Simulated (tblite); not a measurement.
# Geometry relaxation of GaH$_{4}$O$_{4}$ (charge −1) (part 1 of 2)

- system: GaH$_{4}$O$_{4}$, charge −1, SMILES [OH][Ga-]([OH])([OH])[OH]
- method: GFN1-xTB, R-SCC (tblite 0.8.0)

The geometry comes from this level: GFN2-xTB.

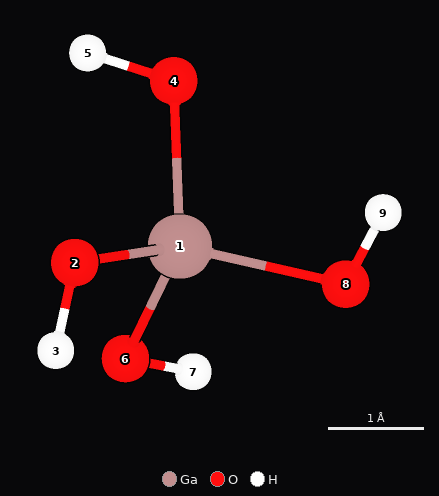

*The structure as given in the input (ball-and-stick view, seen at an oblique angle; atoms are numbered from 1 in the order of the input). Sticks mark near contacts.*

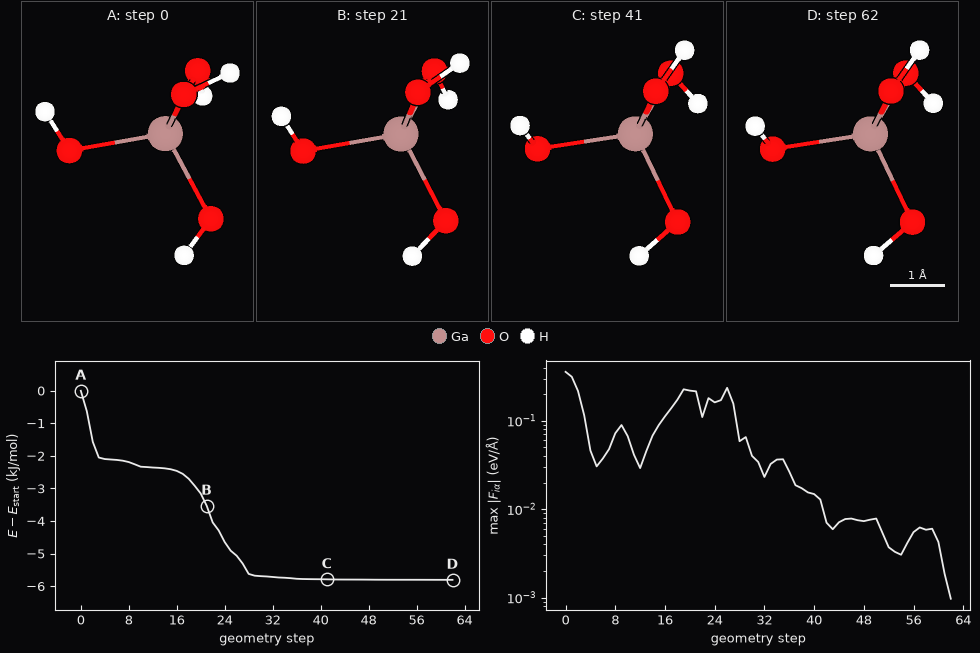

*Frames of the relaxation (ball-and-stick view, seen at a tilt) above the curves, on which the letters mark them (steps are counted from 0).*

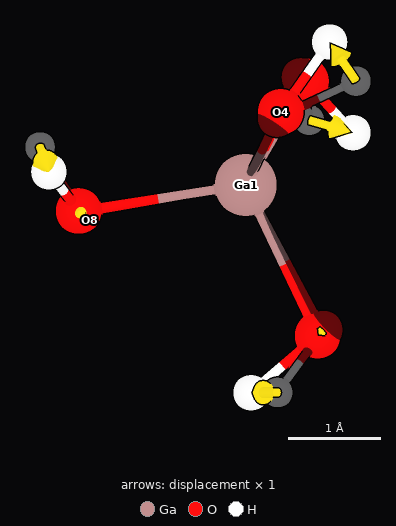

*Start (faint) and end (solid) with the displacements as yellow arrows, at true length (ball-and-stick view, seen at a tilt). The two geometries are laid on each other by the best rigid fit.*

Over 62 geometry steps the energy falls by 5.80 kJ/mol. The largest force component goes from 0.36 to 0.00097 eV/Å. The atom that moves furthest after the best rigid fit is H5 (0.55 Å). By element the largest moves are H 0.55 Å, O 0.09 Å. Ga stays in place. Among the contacts that change: Ga1–O2 1.826 → 1.852 Å, O2–H3 0.954 → 0.959 Å. Among the angles that change: Ga1–O4–H5 108.1° → 105.0°, O2–Ga1–O8 113.7° → 116.0°. (Atoms are counted from 1 in the order of the input.)

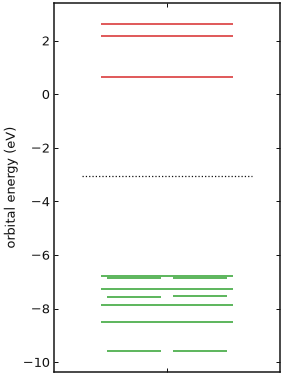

*Orbital energies near the frontier; the dotted line parts filled from empty levels, and levels within 0.02 eV of each other stand side by side.*

Highest filled −6.78 eV, lowest empty 0.64 eV, 7.42 eV apart.

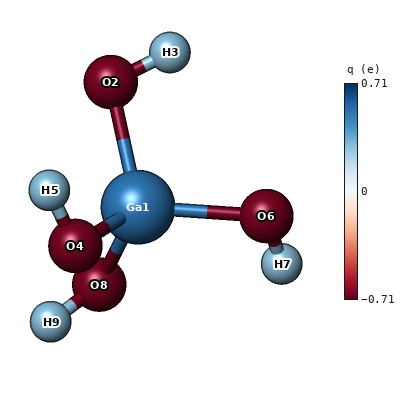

*Mulliken charges, as the colour of each atom (ball-and-stick view, seen at a tilt; atoms are numbered from 1 in the order of the input).*

By element: Ga +0.51, O −0.67 and H +0.30 e.

The input that produced these results follows, with the program's output.

### Input file (run.py)
```python
import json
import numpy as np
from tblite.interface import Calculator
from tblite.interface import symbols_to_numbers
from scipy.optimize import minimize

symbols = list(map(str, np.loadtxt("input.xyz", skiprows=2, usecols=0, dtype=str, ndmin=1)))
numbers = np.array(symbols_to_numbers(symbols))
positions = np.loadtxt("input.xyz", skiprows=2, usecols=(1, 2, 3), ndmin=2) / 0.52917721

tb = Calculator("GFN1-xTB", numbers, positions, charge=-1, uhf=0)
tb.set("verbosity", 0)
tb.set("accuracy", 0.01)
last, frames, energies, grads = [None], [], [], []

def fun(x):
    tb.update(x.reshape(-1, 3))
    last[0] = tb.singlepoint(last[0])
    return float(last[0].get('energy')), last[0].get('gradient').ravel()

def show(x):
    e, g = fun(x)
    frames.append(x.reshape(-1, 3).tolist())
    energies.append(e)
    grads.append(g.reshape(-1, 3).tolist())
    print(f"{len(energies) - 1:4d} {e:16.9f} {np.abs(g).max():12.3e} {np.linalg.norm(g):12.3e}")

print("step      energy/Eh       max grad     grad norm")
show(positions.ravel())
opt = minimize(fun, positions.ravel(), jac=True, method="BFGS", callback=show, options={"gtol": 3e-05, "maxiter": 500})
print("converged:", opt.success, "-", opt.message)
fun(opt.x)
wfn = last[0]
final = opt.x.reshape(-1, 3)
print("final geometry (angstrom)")
for s, p in zip(symbols, final * 0.529177210903):
    print(f"{s:<2} {p[0]:12.6f} {p[1]:12.6f} {p[2]:12.6f}")
print(f"Energy: {wfn.get('energy') * 2625.4996:.8f} kJ/mol")
eps = np.atleast_2d(wfn.get("orbital-energies")) * 27.211386
occ = np.atleast_2d(wfn.get("orbital-occupations"))
filled = occ.sum(axis=0) if eps.shape[0] == 1 else occ[0]
homo = np.nonzero(filled > 0.5)[0].max()
print(f"HOMO {eps[0, homo]:.4f} eV")
if homo + 1 < eps.shape[1]:
    print(f"LUMO {eps[0, homo + 1]:.4f} eV, gap {eps[0, homo + 1] - eps[0, homo]:.4f} eV")
mu = wfn.get("dipole") * 2.541746
print(f"|mu|: {np.linalg.norm(mu):.4f} D, components " + " ".join(f"{c:.4f}" for c in mu))
q = wfn.get("charges")
print("Charges:", " ".join(f"{s}{i + 1}={c:+.4f}" for i, (s, c) in enumerate(zip(symbols, q))))
out = {k: np.asarray(wfn.get(k)).tolist() for k in ("energy", "gradient", "charges", "dipole", "orbital-energies", "orbital-occupations")}
out.update(symbols=symbols, positions=(positions * 0.529177210903).tolist(), final=final.tolist(), frames=frames, step_energies=energies, grads=grads, success=bool(opt.success))
json.dump(out, open("results.json", "w"))
```

### File input.xyz
```
9
[Ga(OH)4]-
Ga     0.001990    -0.002030     0.001370
O      0.025630     0.037340     1.827020
H     -0.827820     0.337460     2.130190
O      1.737430    -0.036880    -0.566670
H      2.239980     0.562700    -0.020960
O     -0.924730     1.466400    -0.565120
H     -1.197260     1.314630    -1.465890
O     -0.830980    -1.472530    -0.689270
H     -0.224230    -2.207100    -0.650660
```

Run as:
```bash
python run.py
```

### The program's output
```
step      energy/Eh       max grad     grad norm
   0    -22.626702844    6.953e-03    1.688e-02
   1    -22.626941226    6.114e-03    1.279e-02
   2    -22.627300255    4.223e-03    9.202e-03
   3    -22.627483633    2.237e-03    5.263e-03
   4    -22.627501331    8.942e-04    2.297e-03
   5    -22.627506460    5.925e-04    1.624e-03
   6    -22.627511446    7.279e-04    2.246e-03
   7    -22.627520383    9.297e-04    3.155e-03
   8    -22.627536324    1.404e-03    4.080e-03
   9    -22.627562790    1.741e-03    4.566e-03
  10    -22.627590914    1.302e-03    2.978e-03
  11    -22.627594883    8.038e-04    1.980e-03
  12    -22.627600435    5.669e-04    1.348e-03
  13    -22.627603983    8.843e-04    2.152e-03
  14    -22.627609913    1.322e-03    3.241e-03
  15    -22.627620501    1.739e-03    4.400e-03
  16    -22.627639761    2.182e-03    5.728e-03
  17    -22.627674203    2.697e-03    7.413e-03
  18    -22.627731859    3.367e-03    9.768e-03
  19    -22.627814180    4.413e-03    1.289e-02
  20    -22.627903918    4.265e-03    1.209e-02
  21    -22.628047336    4.185e-03    1.218e-02
  22    -22.628242380    2.141e-03    4.407e-03
  23    -22.628335994    3.507e-03    1.014e-02
  24    -22.628471663    3.139e-03    9.592e-03
  25    -22.628572737    3.327e-03    5.855e-03
  26    -22.628631574    4.587e-03    1.361e-02
  27    -22.628723131    3.036e-03    7.410e-03
  28    -22.628844150    1.142e-03    2.367e-03
  29    -22.628864679    1.272e-03    3.674e-03
  30    -22.628870161    7.795e-04    1.426e-03
  31    -22.628873819    6.653e-04    1.375e-03
  32    -22.628879796    4.501e-04    1.234e-03
  33    -22.628885977    6.311e-04    1.424e-03
  34    -22.628888959    7.078e-04    1.384e-03
  35    -22.628893948    7.133e-04    1.350e-03
  36    -22.628900925    5.180e-04    1.180e-03
  37    -22.628903830    3.628e-04    8.295e-04
  38    -22.628905012    3.356e-04    7.573e-04
  39    -22.628905866    3.009e-04    6.585e-04
  40    -22.628906477    2.881e-04    5.915e-04
  41    -22.628907424    2.498e-04    5.385e-04
  42    -22.628908832    1.367e-04    3.927e-04
  43    -22.628909783    1.154e-04    3.065e-04
  44    -22.628910064    1.383e-04    2.814e-04
  45    -22.628910217    1.502e-04    2.887e-04
  46    -22.628910383    1.522e-04    3.137e-04
  47    -22.628910662    1.458e-04    3.486e-04
  48    -22.628911119    1.423e-04    3.825e-04
  49    -22.628911753    1.477e-04    3.865e-04
  50    -22.628912097    1.523e-04    3.058e-04
  51    -22.628912274    1.047e-04    2.077e-04
  52    -22.628912342    7.213e-05    1.616e-04
  53    -22.628912397    6.403e-05    1.363e-04
  54    -22.628912449    5.936e-05    1.452e-04
  55    -22.628912500    8.076e-05    1.747e-04
  56    -22.628912568    1.069e-04    2.058e-04
  57    -22.628912676    1.208e-04    2.309e-04
  58    -22.628912850    1.138e-04    2.384e-04
  59    -22.628913080    1.168e-04    2.034e-04
  60    -22.628913196    8.293e-05    1.355e-04
  61    -22.628913240    3.618e-05    7.920e-05
  62    -22.628913249    1.892e-05    5.758e-05
converged: True - Optimization terminated successfully.
final geometry (angstrom)
Ga     0.000282     0.001153    -0.000884
O     -0.016668     0.110489     1.847890
H     -0.622874     0.825906     2.049080
O      1.782836    -0.026829    -0.502701
H      2.270992     0.119739     0.309729
O     -0.995792     1.436064    -0.615730
H     -1.612549     1.057742    -1.245242
O     -0.769159    -1.516614    -0.732176
H     -0.037057    -2.007660    -1.109955
Energy: -59412.20268387 kJ/mol
HOMO -6.7755 eV
LUMO 0.6438 eV, gap 7.4193 eV
|mu|: 0.0247 D, components -0.0078 -0.0174 0.0156
Charges: Ga1=+0.5108 O2=-0.6748 H3=+0.2970 O4=-0.6747 H5=+0.2971 O6=-0.6747 H7=+0.2971 O8=-0.6749 H9=+0.2971
```

### Trajectory as extended XYZ (Å, eV, eV/Å), 23 of the 63 frames kept, from step=0 to step=62
```
9
Properties=species:S:1:pos:R:3:forces:R:3 step=0 energy=-615.70395
Ga    0.0020   -0.0020    0.0014    0.0056   0.0017   0.0045
O     0.0256    0.0373    1.8270    0.1630  -0.0822   0.3252
H    -0.8278    0.3375    2.1302   -0.1641   0.0864   0.0456
O     1.7374   -0.0369   -0.5667    0.2463  -0.1086  -0.2594
H     2.2400    0.5627   -0.0210    0.1022   0.1079   0.1403
O    -0.9247    1.4664   -0.5651   -0.0970   0.3575   0.0922
H    -1.1973    1.3146   -1.4659   -0.0853  -0.0591  -0.2117
O    -0.8310   -1.4725   -0.6893   -0.3281  -0.1527  -0.1270
H    -0.2242   -2.2071   -0.6507    0.1574  -0.1510  -0.0098
9
Properties=species:S:1:pos:R:3:forces:R:3 step=3 energy=-615.72520
Ga    0.0023   -0.0020    0.0017   -0.0021  -0.0026   0.0005
O     0.0311    0.0333    1.8506   -0.0765  -0.0026   0.0517
H    -0.8335    0.3418    2.1313    0.0681   0.0048  -0.0228
O     1.7573   -0.0396   -0.5805    0.0621   0.0761   0.0208
H     2.2434    0.5654   -0.0151   -0.0337  -0.0703  -0.0269
O    -0.9332    1.4892   -0.5669   -0.0162   0.0140  -0.1150
H    -1.2009    1.3118   -1.4722    0.0034   0.0052   0.0991
O    -0.8484   -1.4884   -0.6971    0.0386  -0.0966   0.0203
H    -0.2181   -2.2115   -0.6519   -0.0437   0.0720  -0.0275
9
Properties=species:S:1:pos:R:3:forces:R:3 step=6 energy=-615.72595
Ga    0.0022   -0.0021    0.0018   -0.0008  -0.0009   0.0001
O     0.0298    0.0320    1.8535    0.0076  -0.0293  -0.0178
H    -0.8327    0.3433    2.1310   -0.0161   0.0344   0.0070
O     1.7598   -0.0376   -0.5819   -0.0302   0.0068  -0.0256
H     2.2435    0.5637   -0.0143    0.0220  -0.0030   0.0345
O    -0.9332    1.4916   -0.5694    0.0374   0.0028   0.0226
H    -1.2022    1.3112   -1.4709   -0.0337  -0.0168  -0.0250
O    -0.8494   -1.4916   -0.6964   -0.0173   0.0236   0.0268
H    -0.2178   -2.2105   -0.6534    0.0311  -0.0175  -0.0226
9
Properties=species:S:1:pos:R:3:forces:R:3 step=8 energy=-615.72663
Ga    0.0020   -0.0024    0.0018    0.0037   0.0023   0.0019
O     0.0274    0.0283    1.8541    0.0407  -0.0319  -0.0332
H    -0.8317    0.3476    2.1309   -0.0447   0.0437   0.0160
O     1.7593   -0.0334   -0.5842   -0.0513  -0.0253  -0.0408
H     2.2446    0.5604   -0.0114    0.0393   0.0205   0.0555
O    -0.9296    1.4929   -0.5719    0.0430   0.0072   0.0722
H    -1.2060    1.3095   -1.4695   -0.0456  -0.0257  -0.0685
O    -0.8499   -1.4933   -0.6924   -0.0429   0.0576   0.0169
H    -0.2161   -2.2095   -0.6573    0.0579  -0.0484  -0.0200
9
Properties=species:S:1:pos:R:3:forces:R:3 step=11 energy=-615.72822
Ga    0.0016   -0.0030    0.0021    0.0112   0.0090   0.0042
O     0.0191    0.0140    1.8546    0.0266   0.0120  -0.0187
H    -0.8284    0.3656    2.1305   -0.0108   0.0263   0.0022
O     1.7556   -0.0183   -0.5934   -0.0146  -0.0365   0.0011
H     2.2499    0.5471    0.0014    0.0121  -0.0024   0.0276
O    -0.9150    1.4973   -0.5796   -0.0130  -0.0006   0.0413
H    -1.2224    1.3018   -1.4655   -0.0243  -0.0177  -0.0202
O    -0.8527   -1.4982   -0.6769   -0.0149   0.0241  -0.0204
H    -0.2077   -2.2063   -0.6732    0.0276  -0.0143  -0.0171
9
Properties=species:S:1:pos:R:3:forces:R:3 step=14 energy=-615.72863
Ga    0.0027   -0.0021    0.0024   -0.0137  -0.0055  -0.0094
O     0.0207    0.0165    1.8529   -0.0298   0.0320   0.0244
H    -0.8278    0.3683    2.1301    0.0458   0.0033  -0.0181
O     1.7551   -0.0217   -0.5917    0.0415   0.0132   0.0363
H     2.2502    0.5453    0.0035   -0.0243  -0.0458  -0.0166
O    -0.9177    1.4965   -0.5770   -0.0396  -0.0123  -0.0525
H    -1.2245    1.3001   -1.4652    0.0052   0.0011   0.0680
O    -0.8526   -1.4968   -0.6795    0.0449  -0.0360  -0.0139
H    -0.2060   -2.2060   -0.6755   -0.0298   0.0500  -0.0181
```

The tblite run behind this (9 atoms in its input) took 1.3 s on one thread of Arm Neoverse N1. The host was shared, so the time is rough.
